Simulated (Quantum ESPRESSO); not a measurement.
# Energy and gap at +3 % biaxial strain: honeycomb MgO, 1 layer

**Set-up.** Quantum ESPRESSO 7.5 driven by ASE, PBE, GBRV ultrasoft, ESM (bc1); atomic heights clamped; cell area 9.431 Å² at zero strain.

| strain (%) | energy (meV a cell) | gap on the mesh (eV) |
| --- | --- | --- |
| −3 | 77.11 | 3.610 |
| −1.5 | 19.42 | 3.501 |
| 0 | 0.00 | 3.387 |
| +1.5 | 14.18 | 3.269 |

**Question.** What are energy and gap at +3 %, and how stiff is the sheet?

**Worked estimate.** About zero, E'' = (19.42 + 14.18 − 2 × 0.00)/1.5² = 14.93 meV per %² and E' = (14.18 − 19.42)/3 = −1.75 meV per %. With E = A K ε², where K = (C11 + C22)/2 + C12 (C11 + C12 for a hexagonal sheet), K = 14.93 × 10/(2 × 9.431) × 16.02 = 127 N/m. The parabola gives E(+3 %) = 0.00 + 3 × (−1.75) + 4.5 × 14.93 = 62.0 meV. Continuing the last slope, the gap is 2 × 3.269 − 3.387 = 3.151 eV.

What the calculation gave: E = 57.6 meV and the gap 3.146 eV. The parabola misses by +4.3 meV, too high, since bonds soften under tension. The gap's line misses by +0.005 eV.

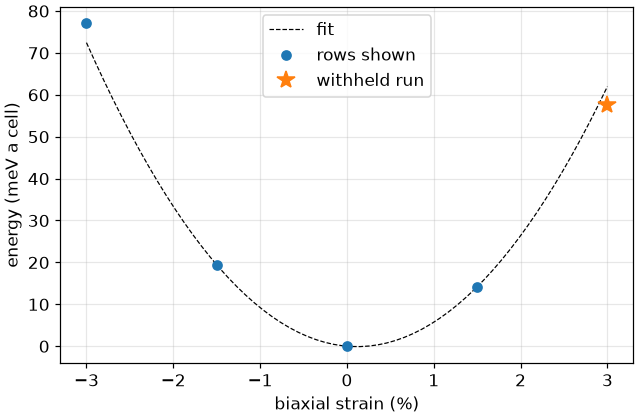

The rows shown, the fit and the withheld run.

**Limits.** Clamped heights stiffen sheets with several planes. Semilocal gap, no spin-orbit coupling.

Measured cost: 81 s on 2 MPI ranks of Arm Neoverse V2, shared host (Quantum ESPRESSO, whole script of 5 runs, PBE, MgO, k-mesh 12×12×1, cutoff 40 Ry).
